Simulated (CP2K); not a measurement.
# P2H4 (diphosphine) at GFN2-xTB

What is the energy change on altering one bond length of P2H4 (diphosphine) at GFN2-xTB? 

Program for the calculation: CP2K 2026.2.

6 further runs of the same task are left out: 5 that didn't finish, 1 set aside as unsound or not needed.

**1. The molecule**

P2H4 has 6 atoms, charge 0, and is taken as a singlet. As SMILES, `PP`. Geometry: relaxed at PBE0-D4/def2-TZVP. This is one conformer, not always the lowest.

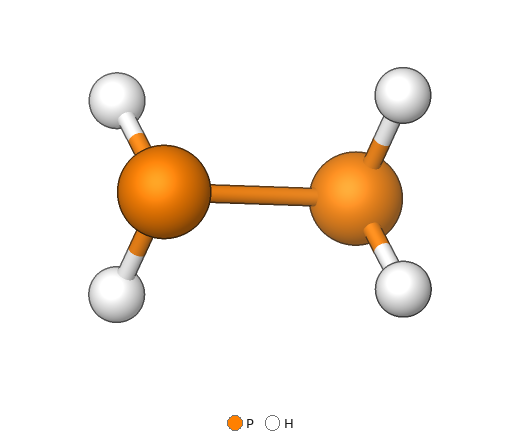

The structure, seen from a chosen angle (phosphorus orange, hydrogen white).

**2. The energy at GFN2-xTB**

mol.inp

```
&GLOBAL
  PROJECT_NAME mol
  RUN_TYPE ENERGY
  PRINT_LEVEL MEDIUM
&END GLOBAL

&FORCE_EVAL
  METHOD Quickstep
  &DFT
    &QS
      METHOD XTB
      EPS_DEFAULT 1.0E-10
      &XTB
        GFN_TYPE TBLITE
        &TBLITE
          METHOD GFN2
        &END TBLITE
        CHECK_ATOMIC_CHARGES F
      &END XTB
    &END QS
    &POISSON
      PERIODIC NONE
      POISSON_SOLVER ANALYTIC
    &END POISSON
    ! self-consistent field
    &SCF
      SCF_GUESS ATOMIC
      EPS_SCF 1.0E-07
      MAX_SCF 150
      ADDED_MOS 2
      &DIAGONALIZATION
        ALGORITHM STANDARD
      &END DIAGONALIZATION
      &MIXING
        METHOD DIRECT_P_MIXING
        ALPHA 0.4
      &END MIXING
    &END SCF
    &PRINT
      &MOMENTS
        PERIODIC F
        REFERENCE COM
        MAX_MOMENT 1
      &END MOMENTS
      &MO ON
        ENERGIES T
        OCCUPATION_NUMBERS T
        NDIGITS 6
        &EACH
          QS_SCF 0
        &END EACH
        ADD_LAST NUMERIC
      &END MO
      &HIRSHFELD OFF
      &END HIRSHFELD
    &END PRINT
  &END DFT
  &SUBSYS
    ! box in angstrom
    &CELL
      ABC 13.1 15 14.2
      PERIODIC NONE
    &END CELL
    &COORD
      P      0.365100    -1.048800    -0.082300
      P     -0.365200     1.049100     0.078100
      H     -0.497000    -1.521600     0.945000
      H     -0.572100    -1.392900    -1.094900
      H      0.502800     1.524600    -0.942900
      H      0.566400     1.389600     1.097000
    &END COORD
    &TOPOLOGY
      &CENTER_COORDINATES
      &END CENTER_COORDINATES
    &END TOPOLOGY
  &END SUBSYS
&END FORCE_EVAL
```

Launch:

```bash
OMP_NUM_THREADS=1 cp2k.psmp -i mol.inp > mol.out 2>&1
```

Standard output:

```text
CP2K| version string:                                       CP2K version 2026.2
[...]
 GLOBAL| Method name                                                        CP2K
[...]
 GLOBAL| Run type                                                         ENERGY
[...]
                             - Atoms:                                          6
[...]
                             - Spherical basis functions:                     22
[...]
 Number of electrons:                                                         14
[...]
  *** SCF run converged in    10 steps ***
[...]
  Fermi energy:                                                -0.26508789087164
[...]
 TB_DIPOLE| Moment [Debye]          0.00017203      -0.00010570       0.00157949
 TB_DIPOLE| Derivative [a.u.]       0.00000000       0.00000000       0.00000000
[...]
 ENERGY| Total FORCE_EVAL ( QS ) energy [hartree]             -7.069030251273859
[...]
```

Run time: 0.26 s. Hardware: 1 thread of Arm Neoverse V1, shared host.

**3. The distorted shape**

calc.inp

```
&FORCE_EVAL
    METHOD QS
    &DFT
        # Quickstep
        &QS
            METHOD XTB
            EPS_DEFAULT 1.0E-10
            &XTB
                GFN_TYPE TBLITE
                &TBLITE
                    METHOD GFN2
                &END TBLITE
                CHECK_ATOMIC_CHARGES F
            &END XTB
        &END QS
        # no periodic images
        &POISSON
            PERIODIC NONE
            POISSON_SOLVER ANALYTIC
        &END POISSON
        &SCF
            SCF_GUESS ATOMIC
            EPS_SCF 1.0E-07
            MAX_SCF 150
            ADDED_MOS 2
            &DIAGONALIZATION
                ALGORITHM STANDARD
            &END DIAGONALIZATION
            &MIXING
                METHOD DIRECT_P_MIXING
                ALPHA 0.4
            &END MIXING
        &END SCF
        &PRINT
            &MOMENTS
                PERIODIC F
                REFERENCE COM
                MAX_MOMENT 1
            &END MOMENTS
            &MO ON
                ENERGIES T
                OCCUPATION_NUMBERS T
                NDIGITS 6
                &EACH
                    QS_SCF 0
                &END EACH
                ADD_LAST NUMERIC
            &END MO
            &HIRSHFELD OFF
            &END HIRSHFELD
        &END PRINT
    &END DFT
    &SUBSYS
        # vacuum box
        &CELL
            ABC 13.3 15 14.3
            PERIODIC NONE
        &END CELL
        &COORD
            P      0.505674    -0.997187     0.069583
            P     -0.224626     1.100713     0.229983
            H     -0.356426    -1.469987     1.096883
            H     -0.572100    -1.392900    -1.094900
            H      0.643374     1.576213    -0.791017
            H      0.706974     1.441213     1.248883
        &END COORD
        &TOPOLOGY
            &CENTER_COORDINATES
            &END CENTER_COORDINATES
        &END TOPOLOGY
    &END SUBSYS
&END FORCE_EVAL

&GLOBAL
    PROJECT_NAME calc
    RUN_TYPE ENERGY
    PRINT_LEVEL MEDIUM
&END GLOBAL
```

Launch:

```bash
OMP_NUM_THREADS=1 cp2k.psmp -i calc.inp > calc.out 2>&1
```

Standard output:

```text
CP2K| version string:                                       CP2K version 2026.2
[...]
 GLOBAL| Method name                                                        CP2K
[...]
 GLOBAL| Run type                                                         ENERGY
[...]
                             - Atoms:                                          6
[...]
                             - Spherical basis functions:                     22
[...]
 Number of electrons:                                                         14
[...]
  *** SCF run converged in    13 steps ***
[...]
  Fermi energy:                                                -0.27065431058750
[...]
 TB_DIPOLE| Moment [Debye]          0.31289892      -0.09639296       0.32132872
 TB_DIPOLE| Derivative [a.u.]       0.00000000       0.00000000       0.00000000
[...]
 ENERGY| Total FORCE_EVAL ( QS ) energy [hartree]             -7.056860254450267
[...]
```

It took 0.26 s on 1 thread of Arm Neoverse V1, shared host.

**4. Results**

At GFN2-xTB:

```
                                                         quantity        value
                                        first shape: total energy  -7.06903 Eh
           first shape: dipole moment (from atomic charges alone)       0.00 D
                                         first shape: HOMO energy    -10.73 eV
                                         first shape: LUMO energy     -6.30 eV
                                       first shape: HOMO–LUMO gap      4.43 eV
                                    distorted shape: total energy  -7.05686 Eh
       distorted shape: dipole moment (from atomic charges alone)       0.46 D
                                     distorted shape: HOMO energy    -10.73 eV
                                     distorted shape: LUMO energy     -6.45 eV
                                   distorted shape: HOMO–LUMO gap      4.28 eV
energy change with the P1–H4 bond stretched from 1.422 to 1.635 Å     0.331 eV
```

What this shows: With the P1–H4 bond stretched from 1.422 to 1.635 Å the energy rises by 0.33 eV (7.6 kcal/mol). The first shape isn't relaxed at this level, so the change isn't measured from a minimum. The dipole (distorted shape) comes from point charges on the atoms alone, without atomic dipoles, so it is partial.
